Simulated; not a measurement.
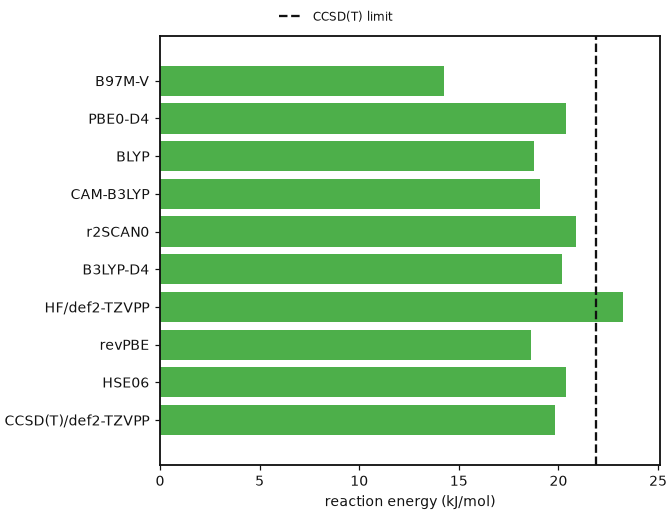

Electronic reaction energy of InH₃Se ([SeH][InH2]) + H₂S (S) → InH₃S ([SH][InH2]) + H₂Se ([SeH2]) (SMILES in brackets) at several levels (functionals in def2-TZVPP unless a basis is named), isolated molecules at PBE0-D4 triple-zeta geometries, minima by their frequencies, no zero-point or thermal terms. The line is frozen-core CCSD(T) at the basis limit (MP2 extrapolated from triple and quadruple zeta, plus CCSD(T) less MP2 in a smaller set). No dispersion term is added to BLYP, CAM-B3LYP, r2SCAN0, revPBE and HSE06. The distance of CCSD(T)/def2-TZVPP to the limit includes basis error. Core potentials past Kr.

Q: What do zero-point energy and temperature add?

A: Zero-point change −1.1 kJ/mol; at 298.15 K and 1 bar the CCSD(T) limit plus thermal terms gives an enthalpy of reaction of 20.2 and a free energy of 20.1 kJ/mol (harmonic PBE0-D4 modes, ideal gas).

Q: Give the values.

A:
| level | kJ/mol | less CCSD(T) limit |
| --- | --- | --- |
| B97M-V | 14.2 | −7.6 |
| PBE0-D4 | 20.4 | −1.5 |
| BLYP | 18.8 | −3.1 |
| CAM-B3LYP | 19.1 | −2.8 |
| r2SCAN0 | 20.9 | −1.0 |
| B3LYP-D4 | 20.2 | −1.7 |
| HF/def2-TZVPP | 23.2 | 1.4 |
| revPBE | 18.6 | −3.2 |
| HSE06 | 20.4 | −1.5 |
| CCSD(T)/def2-TZVPP | 19.8 | −2.0 |
| CCSD(T) limit | 21.9 | 0.0 |

Caveats: no scalar relativity up to krypton; outer-core shells are correlated without core-valence functions, which makes the correlated values less sure; spin-orbit coupling is left out, and with In it can shift these values.
